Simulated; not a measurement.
# States layer by layer in YAlO₃ (001), YO below and AlO₂ above, 7 units

The density of states of YAlO₃ (001), YO below and AlO₂ above, 7 units, projected onto the atoms of each layer (PBE, 10 × 10 k-points in the plane). Symbols along the top name the layers, the dashed line is the valence edge. The brightest or darkest 1 % of values share one colour.

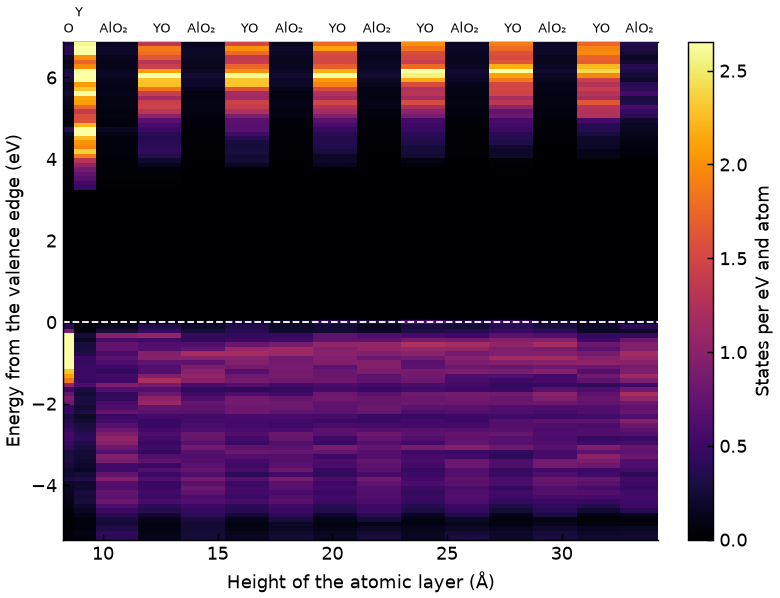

On this mesh of k-points the gap is 3.15 eV, and no layer has states in it. In the top 1 eV of the valence band the O layer at 8.5 Å has the most states per atom (2.53 per eV), in the lowest 1 eV of the conduction band the Y layer at 9.0 Å (0.83). Only some of the empty bands were computed, so the map stops below the last of them and may lack states near its top.

Run time: 18 min on 8 threads of Arm Neoverse N1, shared host (relaxation of atoms and DOS, PBE, YAlO3, 35 atoms, k-mesh 10×10×1, cutoff 420 eV).
